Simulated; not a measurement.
# CH₂GeKLiO: what the fields show

Input

```
crystal:
  periodic: [false, false, false]
  atoms:
    - {symbol: C, position_ang: [0.349586, 2.490881, 1.590392]}
    - {symbol: Ge, position_ang: [-1.106150, 1.218857, 1.429804]}
    - {symbol: K, position_ang: [2.107209, 0.348470, 1.156395]}
    - {symbol: Li, position_ang: [0.017566, 2.578529, -0.425420]}
    - {symbol: O, position_ang: [1.356675, 2.722960, 0.748467]}
    - {symbol: H, position_ang: [-0.412646, 0.758460, -0.089166]}
    - {symbol: H, position_ang: [0.312116, 3.162917, 2.479987]}
basis:
  gaussian: {orbitals: def2-TZVPD}
hamiltonian: {xc: {name: PBE0}}
output: {forces: true, orbitals: {seedname: orbitals}}
```

Launched as:

```sh
dft run input.yaml --threads 2 --pin off --max-ram 4350MiB --events-out events.jsonl --progress --plain --runs-dir runs
```

Geometry: B3LYP-D3(BJ)/def2-SVP.

Theory: isolated molecule in a Gaussian basis; Kohn-Sham density functional theory, functional PBE0.

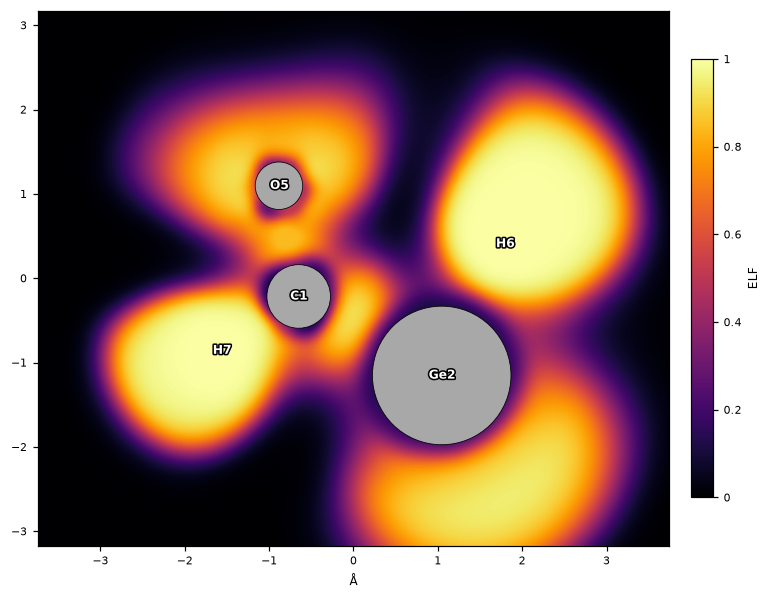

Figure 1. Electron localisation function on the plane of atoms O5, C1 and H7. Grey discs cover the atomic cores.

**What does the map show?**

The section cuts through C, Ge, O and H sites.
C–O (1.33 Å): the ELF peaks at about 0.85 between the atoms (a shared but strongly polarised pair).
C–Ge (1.94 Å): the ELF peaks at about 0.90 in the valence shell of C, 0.7 Å from its nucleus, and is about 0.55 at the midpoint.
C–H (1.12 Å): the ELF climbs to about 1 towards the hydrogen, as it does in any bond to H: an ordinary covalent bond to hydrogen.

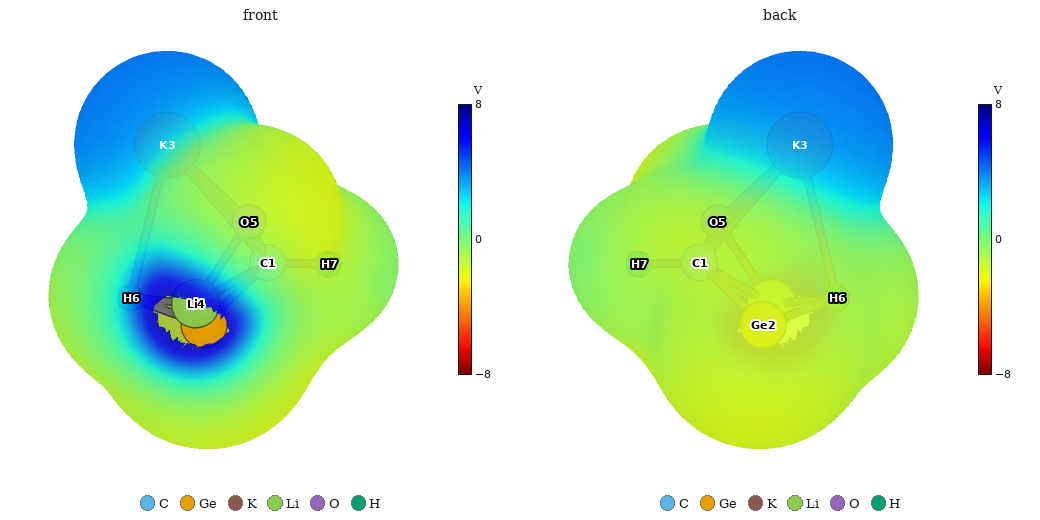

Figure 2. The electrostatic potential painted on the density surface at 0.002 e/bohr³, seen from the front and from behind; the colour scale runs from red (negative) to blue (positive).

**Where is the surface potential most negative and most positive?**

The most negative region (about −2.0 V, or −46 kcal/mol for a unit charge) lies over O5, the most positive (about +6.5 V, or +150 kcal/mol for a unit charge) over Li4. O5 is a likely acceptor of a hydrogen bond.

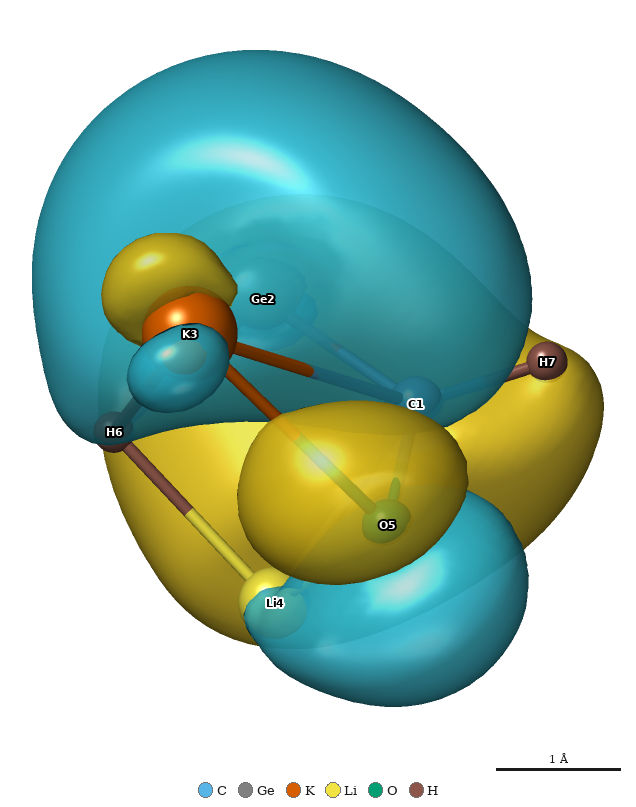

Figure 3. The HOMO at ±0.06 Å⁻³ᐟ² (yellow and cyan are the two phases), seen from one side.

**What is the character of this orbital?**

It lies mainly on Ge2 (about 45 %), C1 (about 20 %), O5 (about 15 %), K3 (about 5 %) and Li4 (about 5 %). Its energy is −4.03 eV.

Cost: the run behind this (7 atoms in its input) took 9.3 s of wall time on 2 threads of Arm Neoverse V1. The host was shared, and the program was a development build.
